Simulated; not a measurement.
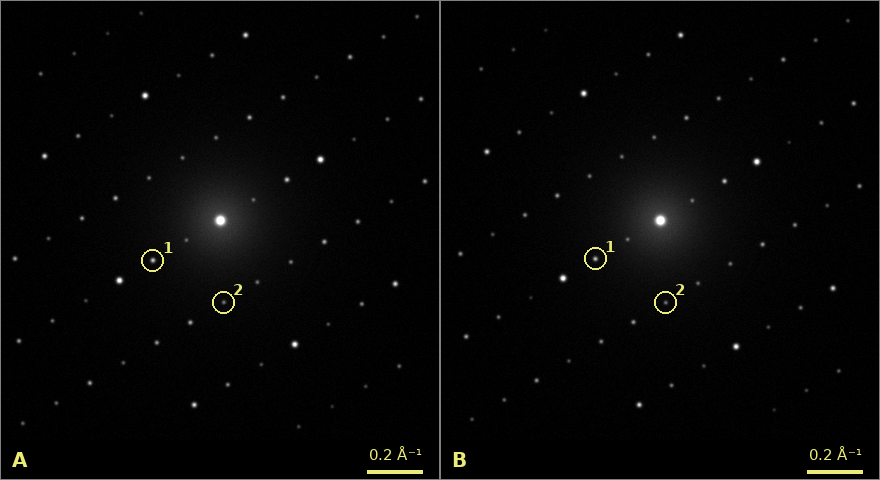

Kinematic electron diffraction patterns (200 kV, B = 0.5 Å², same scale) along [100] of the run's own cell, for the start and the end of one relaxation of LiGe2P3 with DFT PBE, scalar-relativistic, plane waves, PAW. k mesh 10×10×6. The start is a generated model structure, and the relaxation ends in the nearest stationary point of its symmetry, not necessarily the ground state. Spot 1 is 0 0 -2 and spot 2 is 0 1 -1 in both.

Start structure:

```
CELL_PARAMETERS angstrom
3.76319 0.00000 0.00000
0.00000 3.76319 0.00000
0.00000 0.00000 6.98323
ATOMIC_POSITIONS crystal
Li 0.00000 0.00000 0.00000
Ge 0.00000 0.50000 0.66324
Ge 0.50000 0.00000 0.33676
P 0.00000 0.50000 0.28580
P 0.50000 0.00000 0.71420
P 0.50000 0.50000 0.00000
```

**Which pattern belongs to the start structure, and which to the relaxed one?**

A is the start: its cell gives d(1) = 3.492 Å, d(2) = 3.313 Å and an angle of 61.7°. B is the relaxed structure, with d(1) = 3.623 Å (+3.8 %), d(2) = 3.294 Å (-0.6 %) and 63.0°.

**Summarise the relaxation behind the change.**

The volume changed by +0.2 % to 16.51 Å³ an atom; with the mean shift removed, the atoms moved by up to 0.07 Å relative to the cell; the space group stayed P-4m2 (No. 115); the free energy fell by 4.6 meV an atom. Relaxed cell: a = 3.697 Å, b = 3.697 Å, c = 7.247 Å, α = 90.00°, β = 90.00°, γ = 90.00°.

Cost: the PBE cell relaxation behind this (6 atoms in its input) took 1.7 min (wall time) on one thread of Intel Xeon 6975P-C (Granite Rapids), with a peak memory of 0.52 GiB. The command was `dft run input.yaml --threads 1 --pin off --max-ram 2560MiB --backend cpu --events-out ev --progress --plain --runs-dir out`. The host was shared with other jobs. The program was a development build.
